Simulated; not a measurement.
**Simulated STM of Cr(110)-(2x1)-F, longbridge site**

Wanted: filled- and empty-state images of Cr(110)-(2x1)-F, longbridge site.

Method: plane-wave DFT, PBE, built-in PAW, in the first sound run; inputs show where later runs differ.

## 1. The starting structure

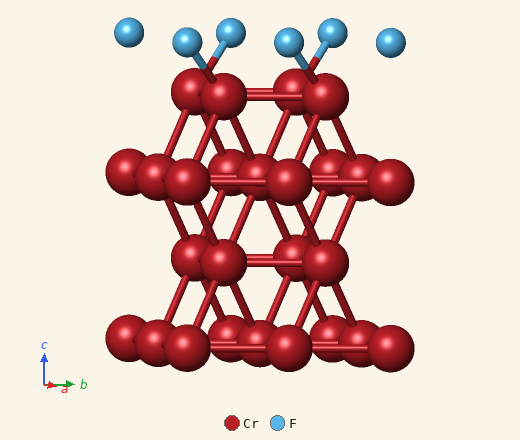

Start, viewed from the side, with the c axis up; chromium red, fluorine blue. 1×2×1 cells are drawn. Bonds to atoms that aren't drawn are left out. Some periodic images of atoms are drawn too.

The cell holds 9 atoms: 8 Cr and 1 F. Cell: a = 4.988 Å, b = 2.494 Å, c = 24.496 Å, α = 90.0°, β = 90.0°, γ = 70.5°. Vacuum lies along c.

## 2. Relaxation

The structure is relaxed first, because levels and dipoles at a surface follow the positions of the outer atoms.

input.yaml

```yaml
crystal:
  lattice:
    - [4.9883063258, 0.0, 0.0]
    - [0.8313843876, 2.3515101531, 0.0]
    - [0.0, 0.0, 24.4956435497]
  atoms:
    - { symbol: Cr, position: [0.0, 0.0, 0.3470004772] }
    - { symbol: Cr, position: [0.5, 0.0, 0.3470004772] }
    - { symbol: Cr, position: [0.25, 0.5, 0.4301363836] }
    - { symbol: Cr, position: [0.75, 0.5, 0.4301363836] }
    - { symbol: Cr, position: [0.0, 0.0, 0.51327229] }
    - { symbol: Cr, position: [0.5, 0.0, 0.51327229] }
    - { symbol: Cr, position: [0.25, 0.5, 0.5964081964] }
    - { symbol: Cr, position: [0.75, 0.5, 0.5964081964] }
    - { symbol: F, position: [0.0, 0.0, 0.6529995228] }
kpoints:
  mp_grid: { grid: [6, 12, 1] }
hamiltonian:
  xc: pbe
scf:
  occupations: { method: fermi_dirac, width: 0.1 }
  convergence: { dr2_threshold: 1.0e-08 }
efield:
  axis: 3
  dipole_correction: true
  ramp_position: 0.97
  ramp_width: 0.06
relax:
  f_tol: 0.015
  max_steps: 90
  constraints: [{ sites: [0, 1, 2, 3] }]
output:
  write_potential: true
  write_density: true
  volumetric_format: npy
```

On the command line:

```console
$ dft run input.yaml --threads 4 --pin off --max-ram 6144MiB --backend cpu --events-out ev --progress --plain --runs-dir out
```

Numbers of over 12 decimals in the logs are rounded to 6 here.

Log:

```text
Engine: dft, x86_64-unknown-linux-gnu
Pseudopotentials: kind: paw
Pseudopotential: Cr, paw, valence charge 14, recommended cutoff 420 eV (normal), Cr.paw
Pseudopotential: F, paw, valence charge 7, recommended cutoff 420 eV (normal), F.paw
Functional definition: PBE
  parameter kappa = 0.804
  parameter beta = 0.066725
  exchange = pbe_x(kappa = kappa, mu = beta*pi^2/3)
  correlation = pbe_c(beta = beta)
Crystal: 9 atoms, lattice volume = 287.335 Å³
Basis set: ecut = 420 eV, 5595 PW (Γ), exchange–correlation on 72×36×360 points (8 copies of the dense FFT grid, shifted against one another)
Bands: 72, of which v1, the nominal top of the filled ones, is band 60 counted from 1 (59 counted from 0)
Symmetry: 2 space group operations
Space group: P2 (ITA 3), of the structure as read, at distance tolerance 6.6e-5 Å
k-points: 38 of 72
Non-local potential: Cr, projectors of the file, l = 0: 3, l = 1: 2, l = 2: 3, l = 3: 1
Non-local potential: F, projectors of the file, l = 0: 2, l = 1: 2, l = 2: 1
PAW form: soft (Blöchl's): semilocal exchange-correlation on the pseudo side does not see the compensation charge
PAW one-centre angular grid: Cr, 590 points (default); XC on 64 Gauss nodes
PAW one-centre angular grid: F, 110 points (default); XC on 64 Gauss nodes
Initial density: superposition of atomic densities (neutral atoms: chi_scale 0, normalization atom), corrected by the library's trained network
Initial wavefunctions: pseudopotential atomic-orbital guess
Functional: x = pbe(κ = 0.804, μ = 0.219515), c = pbe(β = 0.066725)
SCF iter   1: F=—  HF=-27826.272667 eV  |F-HF|=—  |Δ(HF+E_count)|=         —  Δρ=1.35e-2  dr2=2.92e0  ethr=1.77e-3  p=-0.012 e·Å  D=-7.49e-3 V/Å  ΔV_dip=0.18 eV  dr2_dipole=3.89e-1  V_vac-E_F(+/−)=4.61/4.42 eV  ⟨swp⟩=8.1  Hψ=11632  notcnv=0
efield: sawtooth ramp at fractional position 0.9700 (set: `efield.ramp_position`, or a place that a band, a saddle search or an elastic batch's reference lends), width 0.0600; the density the first Hamiltonian is built on has a dipole p = -0.012 e·Å; the dipole correction subtracts the counter field D = -7.49e-3 V/Å, which shifts the + side's vacuum level by +0.18 eV against the − side's; the planar-averaged density in the ramp window peaks in size at 3.7e-5 e/Å³
preconditioner: auto → LDOS  [metal: Δε(μ)=0.006 eV  Ē_g=3.552 eV  σ=0.100 eV  W_gap=0.02  n_scr=48 (ndim 8)  ℏωp=15.9 eV  f_vac=0.587  D(μ)=9.79/eV (n_scr^D=52)  β→1.0]
SCF iter   2: F=—  HF=-27826.231613 eV  |F-HF|=—  |Δ(HF+E_count)|=   4.11e-2  Δρ=5.42e-3  dr2=2.30e-1  ethr=1.77e-3  p=-0.011 e·Å  D=-6.98e-3 V/Å  ΔV_dip=0.17 eV  dr2_dipole=5.62e-4  V_vac-E_F(+/−)=4.98/4.81 eV  ⟨swp⟩=2.0  Hψ=3373  notcnv=0
SCF iter   3: F=—  HF=-27826.218431 eV  |F-HF|=—  |Δ(HF+E_count)|=   1.32e-2  Δρ=2.60e-3  dr2=2.88e-2  ethr=1.93e-4  p=-0.009 e·Å  D=-5.63e-3 V/Å  ΔV_dip=0.14 eV  dr2_dipole=3.57e-3  V_vac-E_F(+/−)=4.96/4.82 eV  ⟨swp⟩=2.7  Hψ=4743  notcnv=0
SCF iter   4: F=—  HF=-27826.215102 eV  |F-HF|=—  |Δ(HF+E_count)|=   3.33e-3  Δρ=6.42e-4  dr2=1.23e-3  ethr=2.42e-5  p=-0.008 e·Å  D=-5.10e-3 V/Å  ΔV_dip=0.12 eV  dr2_dipole=6.38e-5  V_vac-E_F(+/−)=4.97/4.84 eV  ⟨swp⟩=2.6  Hψ=4616  notcnv=0
SCF iter   5: F=—  HF=-27826.215029 eV  |F-HF|=—  |Δ(HF+E_count)|=   7.26e-5  Δρ=1.98e-4  dr2=2.72e-4  ethr=1.03e-6  p=-0.007 e·Å  D=-4.62e-3 V/Å  ΔV_dip=0.11 eV  dr2_dipole=4.48e-5  V_vac-E_F(+/−)=4.98/4.86 eV  ⟨swp⟩=2.9  Hψ=4662  notcnv=0
SCF iter   6: F=—  HF=-27826.215082 eV  |F-HF|=—  |Δ(HF+E_count)|=   5.21e-5  Δρ=1.31e-4  dr2=1.12e-4  ethr=2.29e-7  p=-0.006 e·Å  D=-4.05e-3 V/Å  ΔV_dip=0.10 eV  dr2_dipole=1.78e-5  V_vac-E_F(+/−)=4.98/4.88 eV  ⟨swp⟩=2.1  Hψ=3712  notcnv=0
SCF iter   7: F=—  HF=-27826.215075 eV  |F-HF|=—  |Δ(HF+E_count)|=   6.11e-6  Δρ=5.89e-5  dr2=1.81e-5  ethr=9.45e-8  p=-0.006 e·Å  D=-3.66e-3 V/Å  ΔV_dip=0.09 eV  dr2_dipole=1.77e-6  V_vac-E_F(+/−)=4.98/4.89 eV  ⟨swp⟩=2.0  Hψ=3718  notcnv=0
SCF iter   8: F=—  HF=-27826.215038 eV  |F-HF|=—  |Δ(HF+E_count)|=   3.79e-5  Δρ=1.23e-5  dr2=9.08e-7  ethr=1.52e-8  p=-0.005 e·Å  D=-3.46e-3 V/Å  ΔV_dip=0.08 eV  dr2_dipole=9.62e-12  V_vac-E_F(+/−)=4.98/4.90 eV  ⟨swp⟩=2.1  Hψ=3829  notcnv=0
SCF iter   9: F=—  HF=-27826.215385 eV  |F-HF|=—  |Δ(HF+E_count)|=   3.47e-4  Δρ=5.84e-6  dr2=2.04e-7  ethr=7.63e-10  p=-0.005 e·Å  D=-3.42e-3 V/Å  ΔV_dip=0.08 eV  dr2_dipole=1.99e-8  V_vac-E_F(+/−)=4.98/4.90 eV  ⟨swp⟩=3.6  Hψ=6438  notcnv=0
SCF iter  10: F=—  HF=-27826.215385 eV  |F-HF|=—  |Δ(HF+E_count)|=   4.50e-7  Δρ=3.20e-6  dr2=5.53e-8  ethr=1.71e-10  p=-0.005 e·Å  D=-3.40e-3 V/Å  ΔV_dip=0.08 eV  dr2_dipole=6.75e-9  V_vac-E_F(+/−)=4.98/4.90 eV  ⟨swp⟩=2.6  Hψ=4427  notcnv=0
SCF iter  11: F=-27826.215385 eV  HF=-27826.215385 eV  |F-HF|=1.74e-8  |Δ(HF+E_count)|=   3.36e-8  Δρ=1.22e-6  dr2=7.48e-9  ethr=8.40e-12  p=-0.005 e·Å  D=-3.39e-3 V/Å  ΔV_dip=0.08 eV  dr2_dipole=1.59e-10  V_vac-E_F(+/−)=4.98/4.90 eV  ⟨swp⟩=8.3  Hψ=20812  notcnv=0
SCF 1 converged in 11 iterations: F = -27826.215385 eV  dr2 = 7.48e-9
  greatest PAW one-centre occupation: 1.000 electrons in one spin orbital (limit 2), on the Cr atom at site 3 (counted from 0), in its partial waves of l = 0
relax step   1: F+E_penalty+E_count = -27826.21538517 eV  Δ(F+E_penalty+E_count) = +0.000e0 eV  max|allowed force component| = 9.295e-1 eV/Å  Δτ_max = 0.0000 Å  (11 SCF iters, accepted)
Initial density: handed on by an earlier stage of this run
Initial wavefunctions: those handed on with the density
iter 1 solved again at ethr=1.34e-3 eV; its pass at ethr=3.10e-3 eV (dr2=1.59e0 eV) is discarded
SCF iter   1: F=—  HF=-27826.365801 eV  |F-HF|=—  |Δ(HF+E_count)|=         —  Δρ=1.39e-2  dr2=1.50e0  ethr=1.34e-3  p=-0.005 e·Å  D=-3.39e-3 V/Å  ΔV_dip=0.08 eV  dr2_dipole=1.51e-1  V_vac-E_F(+/−)=4.98/4.90 eV  ⟨swp⟩=1.3  Hψ=8589  notcnv=0
efield: sawtooth ramp at fractional position 0.9700 (set: `efield.ramp_position`, or a place that a band, a saddle search or an elastic batch's reference lends), width 0.0600; the density the first Hamiltonian is built on has a dipole p = -0.005 e·Å; the dipole correction subtracts the counter field D = -3.39e-3 V/Å, which shifts the + side's vacuum level by +0.08 eV against the − side's; the planar-averaged density in the ramp window peaks in size at 9.3e-6 e/Å³
preconditioner: auto → LDOS  [metal: Δε(μ)=0.005 eV  Ē_g=4.403 eV  σ=0.100 eV  W_gap=0.01  n_scr=48 (ndim 8)  ℏωp=16.2 eV  f_vac=0.590  D(μ)=9.94/eV (n_scr^D=52)  β→1.0]
[...]
SCF iter   9: F=—  HF=-27826.391328 eV  |F-HF|=—  |Δ(HF+E_count)|=   3.51e-7  Δρ=5.17e-6  dr2=1.44e-7  ethr=4.56e-10  p=-0.012 e·Å  D=-7.27e-3 V/Å  ΔV_dip=0.18 eV  dr2_dipole=2.04e-8  V_vac-E_F(+/−)=5.08/4.91 eV  ⟨swp⟩=2.3  Hψ=4040  notcnv=0
SCF iter  10: F=-27826.391328 eV  HF=-27826.391328 eV  |F-HF|=1.78e-8  |Δ(HF+E_count)|=   8.93e-9  Δρ=1.52e-6  dr2=6.06e-9  ethr=8.40e-12  p=-0.012 e·Å  D=-7.27e-3 V/Å  ΔV_dip=0.18 eV  dr2_dipole=2.45e-11  V_vac-E_F(+/−)=5.08/4.91 eV  ⟨swp⟩=8.9  Hψ=21696  notcnv=0
SCF 3 converged in 10 iterations: F = -27826.391328 eV  dr2 = 6.06e-9
relax step   3: F+E_penalty+E_count = -27826.39132816 eV  Δ(F+E_penalty+E_count) = -7.703e-2 eV  max|allowed force component| = 3.258e-1 eV/Å  Δτ_max = 0.0930 Å  (10 SCF iters, accepted)
[...]
relax step   4: F+E_penalty+E_count = -27826.43092992 eV  Δ(F+E_penalty+E_count) = -3.960e-2 eV  max|allowed force component| = 3.234e-1 eV/Å  Δτ_max = 0.0793 Å  (11 SCF iters, accepted)
[...]
relax step   5: F+E_penalty+E_count = -27826.44510554 eV  Δ(F+E_penalty+E_count) = -1.418e-2 eV  max|allowed force component| = 1.944e-1 eV/Å  Δτ_max = 0.0484 Å  (10 SCF iters, accepted)
[...]
relax step   6: F+E_penalty+E_count = -27826.44732534 eV  Δ(F+E_penalty+E_count) = -2.220e-3 eV  max|allowed force component| = 1.532e-2 eV/Å  Δτ_max = 0.0175 Å  (9 SCF iters, accepted)
SCF iter   1: F=—  HF=-27826.447106 eV  |F-HF|=—  |Δ(HF+E_count)|=         —  Δρ=3.24e-4  dr2=6.64e-4  ethr=3.27e-5  p=-0.003 e·Å  D=-2.16e-3 V/Å  ΔV_dip=0.05 eV  dr2_dipole=2.37e-5  V_vac-E_F(+/−)=4.96/4.91 eV  ⟨swp⟩=1.1  Hψ=3470  notcnv=0
efield: sawtooth ramp at fractional position 0.9700 (set: `efield.ramp_position`, or a place that a band, a saddle search or an elastic batch's reference lends), width 0.0600; the density the first Hamiltonian is built on has a dipole p = -0.003 e·Å; the dipole correction subtracts the counter field D = -2.16e-3 V/Å, which shifts the + side's vacuum level by +0.05 eV against the − side's; the planar-averaged density in the ramp window peaks in size at 7.5e-6 e/Å³
preconditioner: auto → LDOS  [metal: Δε(μ)=0.010 eV  Ē_g=4.422 eV  σ=0.100 eV  W_gap=0.03  n_scr=48 (ndim 8)  ℏωp=16.2 eV  f_vac=0.590  D(μ)=9.29/eV (n_scr^D=48)  β→1.0]
SCF iter   2: F=—  HF=-27826.447072 eV  |F-HF|=—  |Δ(HF+E_count)|=   3.38e-5  Δρ=1.46e-4  dr2=9.59e-5  ethr=5.58e-7  p=-0.003 e·Å  D=-1.99e-3 V/Å  ΔV_dip=0.05 eV  dr2_dipole=1.06e-5  V_vac-E_F(+/−)=4.95/4.91 eV  ⟨swp⟩=2.1  Hψ=3942  notcnv=0
SCF iter   3: F=—  HF=-27826.447024 eV  |F-HF|=—  |Δ(HF+E_count)|=   4.85e-5  Δρ=8.15e-5  dr2=2.28e-5  ethr=8.05e-8  p=-0.003 e·Å  D=-2.09e-3 V/Å  ΔV_dip=0.05 eV  dr2_dipole=1.97e-6  V_vac-E_F(+/−)=4.96/4.91 eV  ⟨swp⟩=2.1  Hψ=4995  notcnv=0
SCF iter   4: F=—  HF=-27826.447034 eV  |F-HF|=—  |Δ(HF+E_count)|=   9.90e-6  Δρ=2.18e-5  dr2=1.21e-6  ethr=1.91e-8  p=-0.003 e·Å  D=-2.07e-3 V/Å  ΔV_dip=0.05 eV  dr2_dipole=7.00e-11  V_vac-E_F(+/−)=4.96/4.91 eV  ⟨swp⟩=3.7  Hψ=6153  notcnv=0
SCF iter   5: F=—  HF=-27826.447366 eV  |F-HF|=—  |Δ(HF+E_count)|=   3.32e-4  Δρ=4.89e-6  dr2=6.51e-8  ethr=1.02e-9  p=-0.003 e·Å  D=-2.06e-3 V/Å  ΔV_dip=0.05 eV  dr2_dipole=4.81e-9  V_vac-E_F(+/−)=4.96/4.91 eV  ⟨swp⟩=2.3  Hψ=4221  notcnv=0
SCF iter   6: F=—  HF=-27826.447366 eV  |F-HF|=—  |Δ(HF+E_count)|=   1.96e-7  Δρ=1.80e-6  dr2=1.44e-8  ethr=8.40e-12  p=-0.003 e·Å  D=-2.06e-3 V/Å  ΔV_dip=0.05 eV  dr2_dipole=7.24e-10  V_vac-E_F(+/−)=4.96/4.91 eV  ⟨swp⟩=11.2  Hψ=20982  notcnv=0
SCF iter   7: F=-27826.447366 eV  HF=-27826.447366 eV  |F-HF|=1.21e-8  |Δ(HF+E_count)|=   2.19e-8  Δρ=5.88e-7  dr2=1.61e-9  ethr=8.40e-12  p=-0.003 e·Å  D=-2.06e-3 V/Å  ΔV_dip=0.05 eV  dr2_dipole=3.43e-11  V_vac-E_F(+/−)=4.96/4.91 eV  ⟨swp⟩=9.6  Hψ=17405  notcnv=0
SCF 7 converged in 7 iterations: F = -27826.447366 eV  dr2 = 1.61e-9
relax step   7: F+E_penalty+E_count = -27826.44736587 eV  Δ(F+E_penalty+E_count) = -4.053e-5 eV  max|allowed force component| = 1.537e-3 eV/Å  Δτ_max = 0.0030 Å  (7 SCF iters, accepted)
NSCF: frozen V_eff on 38 k-points
the band table was solved once a step of the walk had ended and its energy, with any forces and stress, was formed, with the checks that follow a solve (12008 applications of the Hamiltonian). They found nothing against the state; the energy, forces and stress were not computed again (output.eigenvalues in the input reference)
WARN: The output density's exchange-correlation potential varies sharply where the density is thin. Do not read a vacuum level from v_tot or v_xc, or from such a field of the output density. On a cell that repeats whose density bears no net charge and no dipole along the vacuum's axis use v_es (v_loc + v_h of the components); under efield.dipole_correction with no amplitude use v_es + v_field, which holds any externa [...]
SCF converged after 7 iterations
Free energy (F): -27826.447366 eV
Harris-Foulkes:  -27826.447366 eV  (|F-HF|=1.21e-8)
Internal energy: -27826.135382 eV  (E = F + TS)
E sigma→0 (E₀):  -27826.291374 eV
Entropy (-TS):   -0.311983 eV (-34.665 meV/atom)
Fermi energy:    3.390647 eV
Dipole field:    D = -0.002069 V/Å  (p = -0.003285 e·Å, saw-weighted, corrected)
Work function:   Φ+ = 4.9560 eV   Φ− = 4.9053 eV
Levels:          The Fermi level and band energies are counted from a zero that moves with the ramp; work functions are not
--- Per-component energies (eV) ---
  E_band       = -3010.513803
  E_kinetic    = 2946.231304
  E_local      = -202364.664820  (includes V_loc(G=0)·N_el)
  E_nonlocal   = 707.487076
  E_hartree    = 99604.837752
  E_xc         = -1194.011744
  E_vxc        = -1523.293522  (∫ρ·V_xc dr)
  E_paw        = -9762.437769  (= ΣΔE_a)
  E_vpaw       = -1985.830057  (= ΣTr[D̂ρ^β])
  E_aug_tail   = 0.005089  (compensation charges beyond the density's cutoff)
  E_efield     = 0.000003  (sawtooth field / dipole correction)
  E_vefield    = -0.114768  (∫n·V_field dr)
  E_ewald      = 82236.417726
  E_smearing   = -0.311983  (= −TS)
  E_closure    = -0.000000  (closes the sum)
  Σ components = -27826.447366   (vs F -27826.447366, Δ=0.00e0)
--- Forces (eV/Å), atoms counted from 1 ---
  atom   1  Cr     0.00000000     0.00000000     0.69536015
  atom   2  Cr     0.00000000     0.00000000     0.70860747
  atom   3  Cr    -0.04670476    -0.01983767    -0.70112656
  atom   4  Cr     0.04670476     0.01983767    -0.70112656
  atom   5  Cr     0.00000000     0.00000000    -0.00102205
  atom   6  Cr     0.00000000     0.00000000    -0.00135307
  atom   7  Cr    -0.00020825     0.00022954    -0.00042931
  atom   8  Cr     0.00020825    -0.00022954    -0.00042931
  atom   9  F      0.00000000     0.00000000     0.00153669
  max |Σ_I F_I| component: 1.74e-5 eV/Å
--- Band table (eV; the first three rows and the last of 38) ---
  k-point 0: bands = [... 56 lower, 2.5306, 2.7312, 3.4663, 3.7327, 3.9561, 4.0605, 4.1551, 4.2052, ... 8 higher]
  k-point 1: bands = [... 56 lower, 2.5544, 2.8076, 3.1417, 3.4030, 3.6028, 3.8260, 4.0011, 4.0700, ... 8 higher]
  k-point 2: bands = [... 56 lower, 2.3771, 2.6491, 2.7574, 3.0305, 3.2920, 3.5830, 3.7862, 3.9908, ... 8 higher]
  k-point 37: bands = [... 56 lower, 2.8464, 2.8663, 3.0327, 3.5712, 3.6944, 3.7259, 3.7621, 4.1079, ... 8 higher]
--- Relaxed structure (7 steps of the walk, 7 accepted, 0 SCFs on fresh bases) ---
  F+E_penalty+E_count = -27826.44736587 eV   max|allowed force component| = 1.537e-3 eV/Å
  atoms:
    - { symbol: Cr, position: [0.0, 0.0, 0.347000] }
    - { symbol: Cr, position: [0.500000, 0.0, 0.347000] }
    - { symbol: Cr, position: [0.25, 0.500000, 0.430136] }
    - { symbol: Cr, position: [0.75, 0.500000, 0.430136] }
    - { symbol: Cr, position: [0.0, 0.0, 0.512681] }
    - { symbol: Cr, position: [0.500000, 0.0, 0.510706] }
    - { symbol: Cr, position: [0.280653, 0.518621, 0.593407] }
    - { symbol: Cr, position: [0.719347, 0.481379, 0.593407] }
    - { symbol: F, position: [0.0, 0.0, 0.647470] }
```

Run time: 92 s. Hardware: 4 threads of Intel Xeon Platinum 8488C (Sapphire Rapids), shared host; peak memory 1.1 GiB.

This run has no spin polarisation although its electron count is odd.

Step by step:

| step | energy less that of the first step (eV) | largest force component (eV/Å) |
| --- | --- | --- |
| 1 | 0.0000 | 0.9295 |
| 2 | -0.0989 | 0.7634 |
| 3 | -0.1759 | 0.3258 |
| 4 | -0.2155 | 0.3234 |
| 5 | -0.2297 | 0.1944 |
| 6 | -0.2319 | 0.0153 |
| 7 | -0.2320 | 0.0015 |

Forces are held to the 2 operations that the run works with; a distortion that breaks them can't arise in this run.

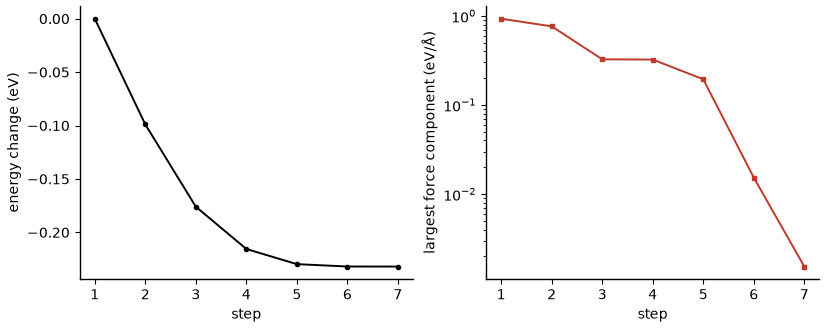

Energy and largest force along the relaxation.

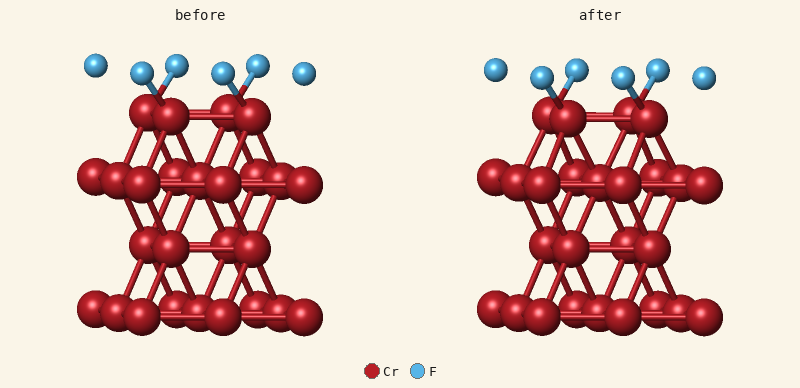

Before and after, at one scale. Bonds to atoms that aren't drawn are left out.

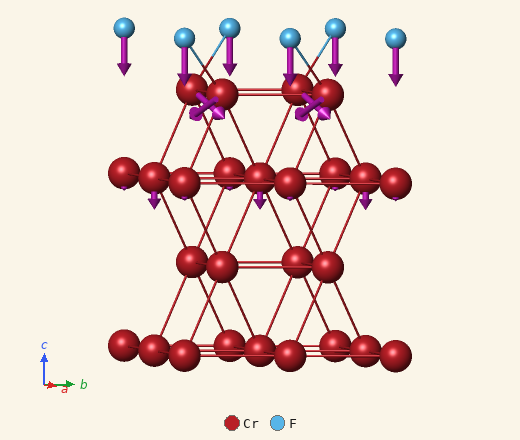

Displacements in the relaxation, exaggerated; the longest in the cell stands for 0.19 Å. Bonds to atoms that aren't drawn are left out. 1×2×1 cells are drawn. Some periodic images of atoms are drawn too.

The atoms that moved most (Å):

| atom | dx | dy | dz | length |
| --- | --- | --- | --- | --- |
| Cr8 | -0.168 | -0.044 | -0.074 | 0.189 |
| Cr7 | 0.168 | 0.044 | -0.074 | 0.189 |
| F9 | 0.000 | 0.000 | -0.135 | 0.135 |
| Cr6 | 0.000 | 0.000 | -0.063 | 0.063 |
| Cr5 | 0.000 | 0.000 | -0.014 | 0.014 |

The relaxed structure:

```cif
data_structure
_symmetry_space_group_name_H-M 'P 1'
_symmetry_Int_Tables_number 1
_cell_length_a 4.9883
_cell_length_b 2.4942
_cell_length_c 24.4956
_cell_angle_alpha 90.000
_cell_angle_beta 90.000
_cell_angle_gamma 70.529
_cell_volume 287.34
loop_
_atom_site_label
_atom_site_type_symbol
_atom_site_fract_x
_atom_site_fract_y
_atom_site_fract_z
_atom_site_occupancy
Cr1 Cr 0.00000 0.00000 0.34700 1
Cr2 Cr 0.50000 0.00000 0.34700 1
Cr3 Cr 0.25000 0.50000 0.43014 1
Cr4 Cr 0.75000 0.50000 0.43014 1
Cr5 Cr 0.00000 0.00000 0.51268 1
Cr6 Cr 0.50000 0.00000 0.51071 1
Cr7 Cr 0.28065 0.51862 0.59341 1
Cr8 Cr 0.71935 0.48138 0.59341 1
F9 F 0.00000 0.00000 0.64747 1
```

Numbers from this step:

```yaml
energy_at_zero_smearing: -27826.2914 eV
work_function_upper_face: 4.956 eV
work_function_lower_face: 4.905 eV
dipole_along_the_normal: -0.003285 e·Å
step_between_the_vacuum_levels: 0.05067 eV
```

The relaxation took 7 steps and lowered the energy by 0.23 eV; the largest force on the free atoms ends at 0.0015 eV/Å.

The work function of the upper face is 4.96 eV.

(Continued in part 2 of 3.)

[Logs are printed without paths, hosts, clocks, repeated set-up lines and the standing remarks that a program may print on its own settings, such as how far it seeks lower states.]

[Hosts, paths, dates, database ids (printed as entryN), source tags and the programs' standing remarks are cut or masked in the printed files.]
